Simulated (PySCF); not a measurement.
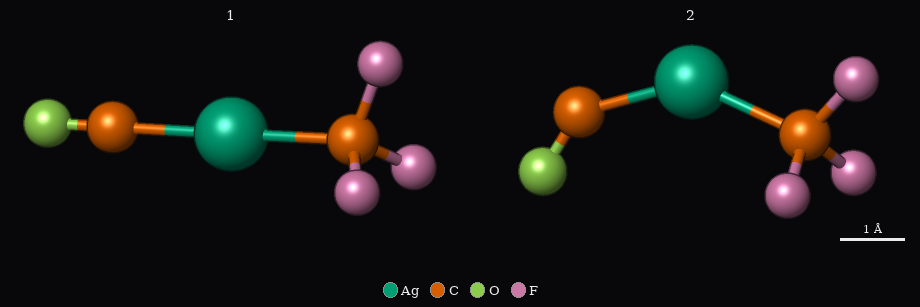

Two geometries of AgC$_{2}$OF$_{3}$, drawn at one scale. One is the start of a relaxation, the other its converged end. The picture is a ball-and-stick view, seen at a tilt.

Level of theory: PBE0-D3(BJ)/def2-SVP geometry optimisation, gas phase (PySCF). 

Q: Which of the two is the end point?

A: Structure 1 is the relaxed one. The start comes from GFN1-xTB. The energy falls by 0.312 eV in 8 geometry steps. The largest force component goes from 0.91 to 0.017 eV/Å. The atom that moves furthest after the best rigid fit is the O atom (0.97 Å). By element the largest moves are O 0.97 Å, Ag 0.82 Å, F 0.51 Å, C 0.26 Å. Near-neighbour distances that change, for instance: Ag–C 1.993 → 2.057 Å, Ag–C 2.141 → 2.108 Å, C–O 1.130 → 1.124 Å. Among the angles between lasting bonds that change: Ag–C–O 137.8° → 179.9°, C–Ag–C 143.2° → 179.4°. The run took about 50 core-seconds on a shared host.
